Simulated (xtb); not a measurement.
# Run report: CH3ClF2Ge, geometry relaxation (part 1 of 2)

The run: geometry relaxation of CH3ClF2Ge, SMILES [F][GeH]([F])[CH2]Cl. Method and program: GFN2-xTB, ALPB solvent thf (xtb 6.7.1).

The geometry was optimised with GFN2-xTB.

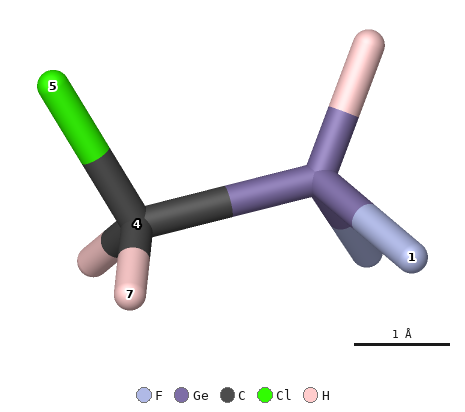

The structure as given in the input (stick view, seen at an oblique angle; atoms are numbered from 1 in the order of the input). Sticks mark near contacts. Bond lengths as drawn: C–Cl 1.78 Å, C–Ge 1.99 Å, C–H 1.09 Å, F–Ge 1.74 Å and Ge–H 1.50 Å.

**Input file (input.xyz)**
```
8
CH3ClF2Ge
F     -0.30315300    -0.84304900     2.00845900
Ge     0.54540800    -0.00430700     0.74645000
F      1.88410900    -1.07637300     0.45972800
C     -0.60249000     0.00104700    -0.88487900
Cl    -1.06121500     1.67544900    -1.26205300
H      1.11684300     1.22282900     1.38745400
H     -1.51326600    -0.57104800    -0.71446800
H     -0.06624600    -0.40454700    -1.74069000
```

**File detailed.inp**
```
$chrg 0
$spin 0
$gbsa
   gbsagrid=tight
$end
```

Machine: 1 thread of Intel Xeon @ 2.50GHz (Skylake/Cascade Lake), 189 GiB of memory available, shared host.

Run as:
```bash
xtb input.xyz --alpb thf -o --input detailed.inp --gfn 2 --parallel 1 | tee run.log
```

**What the program printed**
```
* xtb version 6.7.1
   ID    Z sym.   atoms
    1    9 F      1, 3
    2   32 Ge     2
    3    6 C      4
    4   17 Cl     5
    5    1 H      6-8

           -------------------------------------------------
          |                Calculation Setup                |
           -------------------------------------------------

          program call               : xtb input.xyz --alpb thf -o --input detailed.inp --gfn 2 --parallel 1
          coordinate file            : input.xyz
          omp threads                :                     1

           -------------------------------------------------
          |                 G F N 2 - x T B                 |
           -------------------------------------------------

      * Hamiltonian:
        H0-scaling (s, p, d)           1.850000    2.230000    2.230000
        zeta-weighting                 0.500000
      * Dispersion:
        s8                             2.700000
        a1                             0.520000
        a2                             5.000000
        s9                             5.000000
      * Repulsion:
        kExp                           1.500000    1.000000
        rExp                           1.000000
      * Coulomb:
        alpha                          2.000000
        third order                    shell-resolved
        anisotropic                    true
        a3                             3.000000
        a5                             4.000000
        cn-shift                       1.200000
        cn-exp                         4.000000
        max-rad                        5.000000

      * Solvation model:               ALPB
        Solvent                        thf
        Parameter file                 internal GFN2-xTB/ALPB
        Dielectric constant                7.6000E+00
        Reference state                gsolv [1 M gas/solution]
        Free energy shift                  5.3248E-03 Eh       3.3414E+00 kcal/mol
        Temperature                        2.9815E+02 K
        Density                            8.8300E-01 kg/L
        Solvent mass                       7.2106E+01 g/mol
        Interaction kernel             P16
        Born radius scaling (c1)           1.7311E+00
        Born radii integrator          GBOBC
        Born offset                        0.0000E+00 a0       0.0000E+00 AA
        H-bond correction              true
        Ion screening                  false
        Surface tension                    1.0000E-05 Eh       1.5569E+01 dyn/cm
        Grid points                               974 per atom

          ...................................................
          :                      SETUP                      :
          :.................................................:
          :  # basis functions                  35          :
          :  # atomic orbitals                  33          :
          :  # shells                           15          :
          :  # electrons                        32          :
          :  max. iterations                   250          :
          :  Hamiltonian                  GFN2-xTB          :
          :  restarted?                      false          :
          :  GBSA solvation                   true          :
          :  PC potential                    false          :
          :  electronic temp.          300.0000000     K    :
          :  accuracy                    1.0000000          :
          :  -> integral cutoff          0.2500000E+02      :
          :  -> integral neglect         0.1000000E-07      :
          :  -> SCF convergence          0.1000000E-05 Eh   :
          :  -> wf. convergence          0.1000000E-03 e    :
          :  Broyden damping             0.4000000          :
          :  net charge                          0          :
          :  unpaired electrons                  0          :
          ...................................................

 iter      E             dE          RMSdq      gap      omega  full diag
   1    -19.4499621 -0.194500E+02  0.678E+00    5.54       0.0  T
   2    -19.4244520  0.255101E-01  0.906E+00    6.28       1.0  T
   3    -19.7362723 -0.311820E+00  0.418E+00    6.47       1.0  T
   4    -19.7541176 -0.178452E-01  0.587E-01    6.41       1.0  T
   5    -19.7546211 -0.503504E-03  0.254E-01    6.41       1.0  T
   6    -19.7545975  0.235306E-04  0.147E-01    6.40       1.0  T
   7    -19.7547032 -0.105694E-03  0.488E-02    6.41       1.0  T
   8    -19.7547064 -0.316296E-05  0.822E-03    6.41       4.3  T
   9    -19.7547064 -0.646163E-08  0.410E-03    6.41       8.6  T
  10    -19.7547065 -0.576624E-07  0.212E-03    6.41      16.7  T
  11    -19.7547065 -0.153068E-07  0.866E-04    6.41      40.8  T
  12    -19.7547065 -0.229543E-08  0.248E-04    6.41     142.6  T

   *** convergence criteria satisfied after 12 iterations ***

         #    Occupation            Energy/Eh            Energy/eV
      -------------------------------------------------------------
         1        2.0000           -1.0730346             -29.1988
       ...           ...                  ...                  ...
        10        2.0000           -0.5203185             -14.1586
        11        2.0000           -0.5103619             -13.8877
        12        2.0000           -0.5028225             -13.6825
        13        2.0000           -0.5027250             -13.6798
        14        2.0000           -0.4810949             -13.0913
        15        2.0000           -0.4359156             -11.8619
        16        2.0000           -0.4293785             -11.6840 (HOMO)
        17                         -0.1939754              -5.2783 (LUMO)
        18                         -0.1796233              -4.8878
        19                         -0.1554621              -4.2303
        20                         -0.0886172              -2.4114
        21                         -0.0591866              -1.6106
       ...                                ...                  ...
        33                          0.9727074              26.4687
      -------------------------------------------------------------
                  HL-Gap            0.2354031 Eh            6.4056 eV
             Fermi-level           -0.3116770 Eh           -8.4812 eV

 SCC (total)                   0 d,  0 h,  0 min,  0.015 sec
 SCC setup                      ...        0 min,  0.001 sec (  5.839%)
 Dispersion                     ...        0 min,  0.000 sec (  0.457%)
 classical contributions        ...        0 min,  0.000 sec (  0.118%)
 integral evaluation            ...        0 min,  0.002 sec ( 14.062%)
 iterations                     ...        0 min,  0.008 sec ( 51.318%)
 molecular gradient             ...        0 min,  0.004 sec ( 26.401%)
 printout                       ...        0 min,  0.000 sec (  1.572%)

         :::::::::::::::::::::::::::::::::::::::::::::::::::::
         ::                     SUMMARY                     ::
         :::::::::::::::::::::::::::::::::::::::::::::::::::::
         :: total energy             -19.698279115128 Eh    ::
         :: total w/o Gsasa/hb       -19.692303778766 Eh    ::
         :: gradient norm              0.009894808254 Eh/a0 ::
         :: HOMO-LUMO gap              6.405644714937 eV    ::
         ::.................................................::
         :: SCC energy               -19.754703355617 Eh    ::
         :: -> isotropic ES            0.024460812166 Eh    ::
         :: -> anisotropic ES          0.000001620110 Eh    ::
         :: -> anisotropic XC          0.001407871507 Eh    ::
         :: -> dispersion             -0.004343618780 Eh    ::
         :: -> Gsolv                  -0.010847106932 Eh    ::
         ::    -> Gelec               -0.004871770570 Eh    ::
         ::    -> Gsasa               -0.009753982169 Eh    ::
         ::    -> Ghb                 -0.001546169637 Eh    ::
         ::    -> Gshift               0.005324815444 Eh    ::
         :: repulsion energy           0.056424240489 Eh    ::
         :: add. restraining           0.000000000000 Eh    ::
         :: total charge               0.000000000000 e     ::
         :::::::::::::::::::::::::::::::::::::::::::::::::::::

      -----------------------------------------------------------
     |                   =====================                   |
     |                        A N C O P T                        |
     |                   =====================                   |
     |               Approximate Normal Coordinate               |
     |                Rational Function Optimizer                |
      -----------------------------------------------------------
      -----------------------------------------------------------
     |                   =====================                   |
     |                        A N C O P T                        |
     |                   =====================                   |
     |               Approximate Normal Coordinate               |
     |                Rational Function Optimizer                |
      -----------------------------------------------------------

          ...................................................
          :                      SETUP                      :
          :.................................................:
          :   optimization level            normal          :
          :   max. optcycles                   200          :
          :   ANC micro-cycles                  20          :
          :   degrees of freedom                18          :
          :.................................................:
          :   RF solver                   davidson          :
          :   write xtbopt.log                true          :
          :   linear?                        false          :
          :   energy convergence         0.5000000E-05 Eh   :
          :   grad. convergence          0.1000000E-02 Eh/α :
          :   maxmium RF displ.          1.0000000          :
          :   Hlow (freq-cutoff)         0.1000000E-01      :
          :   Hmax (freq-cutoff)         5.0000000          :
          :   S6 in model hess.         20.0000000          :
          ...................................................

generating ANC from exact Hessian ...
Using Lindh-Hessian (1995)
 Shifting diagonal of input Hessian by    6.0163272316394048E-003
 Lowest  eigenvalues of input Hessian
    0.000000    0.000000    0.000000    0.000000    0.000000    0.000000
    0.010000    0.012954    0.017071    0.022547    0.028035    0.031049
    0.044472    0.062238    0.083465    0.088557    0.127258    0.231471
 Highest eigenvalues
    0.477199    0.752850    0.993709    1.053248    1.082303    1.128045

........................................................................
.............................. CYCLE    1 ..............................
........................................................................

 iter      E             dE          RMSdq      gap      omega  full diag
   1    -19.7547065 -0.197547E+02  0.185E-04    6.41       0.0  T
   2    -19.7547065 -0.347598E-10  0.157E-04    6.41     224.5  T
   3    -19.7547065 -0.210498E-10  0.112E-04    6.41     315.6  T
     SCC iter.                  ...        0 min,  0.002 sec
     gradient                   ...        0 min,  0.005 sec
 * total energy  :   -19.6982791 Eh     change       -0.1899387E-09 Eh
   gradient norm :     0.0098932 Eh/α   predicted     0.0000000E+00 (-100.00%)
   displ. norm   :     0.0600902 α      lambda       -0.2065962E-03
   maximum displ.:     0.0339186 α      in ANC's #2, #5, #4, ...

........................................................................
.............................. CYCLE    2 ..............................
........................................................................

 iter      E             dE          RMSdq      gap      omega  full diag
   1    -19.7542161 -0.197542E+02  0.296E-01    6.31       0.0  T
   2    -19.7542222 -0.609064E-05  0.134E-01    6.31       1.0  T
   3    -19.7542102  0.120135E-04  0.100E-01    6.31       1.0  T
   4    -19.7542245 -0.142959E-04  0.164E-02    6.31       2.2  T
   5    -19.7542260 -0.152602E-05  0.111E-02    6.31       3.2  T
   6    -19.7542266 -0.619186E-06  0.366E-03    6.31       9.7  T
   7    -19.7542267 -0.281557E-07  0.230E-03    6.31      15.4  T
   8    -19.7542267 -0.112972E-07  0.182E-03    6.31      19.4  T
   9    -19.7542267 -0.859458E-08  0.168E-04    6.31     209.9  T
  10    -19.7542267 -0.313385E-10  0.389E-05    6.31     909.0  T
     SCC iter.                  ...        0 min,  0.006 sec
     gradient                   ...        0 min,  0.005 sec
 * total energy  :   -19.6984245 Eh     change       -0.1453459E-03 Eh
   gradient norm :     0.0065719 Eh/α   predicted    -0.1036702E-03 ( -28.67%)
   displ. norm   :     0.0918859 α      lambda       -0.1797923E-03
   maximum displ.:     0.0784396 α      in ANC's #2, #4, #5, ...

........................................................................
.............................. CYCLE    3 ..............................
........................................................................

 iter      E             dE          RMSdq      gap      omega  full diag
   1    -19.7534743 -0.197535E+02  0.352E-01    6.17       0.0  T
   2    -19.7534811 -0.671957E-05  0.152E-01    6.18       1.0  T
   3    -19.7534442  0.368576E-04  0.152E-01    6.17       1.0  T
   4    -19.7534940 -0.498202E-04  0.221E-02    6.18       1.6  T
   5    -19.7534959 -0.182505E-05  0.183E-02    6.18       1.9  T
   6    -19.7534971 -0.123805E-05  0.104E-02    6.18       3.4  T
   7    -19.7534975 -0.365136E-06  0.779E-03    6.18       4.5  T
   8    -19.7534976 -0.125304E-06  0.387E-03    6.18       9.1  T
   9    -19.7534976 -0.300356E-07  0.403E-04    6.18      87.8  T
  10    -19.7534976 -0.213493E-09  0.301E-04    6.18     117.4  T
     SCC iter.                  ...        0 min,  0.004 sec
     gradient                   ...        0 min,  0.002 sec
 * total energy  :   -19.6985218 Eh     change       -0.9735274E-04 Eh
   gradient norm :     0.0022412 Eh/α   predicted    -0.9065574E-04 (  -6.88%)
   displ. norm   :     0.0187074 α      lambda       -0.1488287E-04
   maximum displ.:     0.0128830 α      in ANC's #2, #5, #1, ...

........................................................................
.............................. CYCLE    4 ..............................
........................................................................

 iter      E             dE          RMSdq      gap      omega  full diag
   1    -19.7535142 -0.197535E+02  0.369E-02    6.17       0.0  T
   2    -19.7535144 -0.193866E-06  0.263E-02    6.17       1.3  T
   3    -19.7535141  0.359954E-06  0.113E-02    6.17       3.1  T
   4    -19.7535143 -0.277516E-06  0.804E-03    6.17       4.4  T
   5    -19.7535146 -0.229938E-06  0.181E-03    6.17      19.5  T
   6    -19.7535146 -0.168063E-07  0.739E-04    6.17      47.9  T
   7    -19.7535146 -0.106112E-08  0.471E-04    6.17      75.1  T
     SCC iter.                  ...        0 min,  0.002 sec
     gradient                   ...        0 min,  0.002 sec
 * total energy  :   -19.6985327 Eh     change       -0.1087908E-04 Eh
   gradient norm :     0.0012664 Eh/α   predicted    -0.7444558E-05 ( -31.57%)
   displ. norm   :     0.0308465 α      lambda       -0.9806075E-05
   maximum displ.:     0.0180607 α      in ANC's #1, #2, #5, ...

........................................................................
.............................. CYCLE    5 ..............................
........................................................................

 iter      E             dE          RMSdq      gap      omega  full diag
   1    -19.7535582 -0.197536E+02  0.798E-02    6.17       0.0  T
   2    -19.7535585 -0.239962E-06  0.540E-02    6.17       1.0  T
   3    -19.7535560  0.249761E-05  0.204E-02    6.17       1.7  T
   4    -19.7535584 -0.241720E-05  0.922E-03    6.17       3.8  T
   5    -19.7535588 -0.367483E-06  0.243E-03    6.17      14.5  T
   6    -19.7535588 -0.189376E-07  0.132E-03    6.17      26.9  T
   7    -19.7535588 -0.605959E-08  0.553E-04    6.17      63.9  T
   8    -19.7535588 -0.934229E-09  0.249E-04    6.17     141.8  T
     SCC iter.                  ...        0 min,  0.004 sec
     gradient                   ...        0 min,  0.005 sec
 * total energy  :   -19.6985386 Eh     change       -0.5885376E-05 Eh
   gradient norm :     0.0007039 Eh/α   predicted    -0.4904561E-05 ( -16.67%)
   displ. norm   :     0.0101237 α      lambda       -0.1766466E-05
   maximum displ.:     0.0065632 α      in ANC's #1, #5, #8, ...
```

Timing: the xtb run behind this (8 atoms in its input) took 0.15 s on one thread of Intel Xeon at 2.5 GHz (Skylake/Cascade Lake). The machine was shared, so the time is rough.
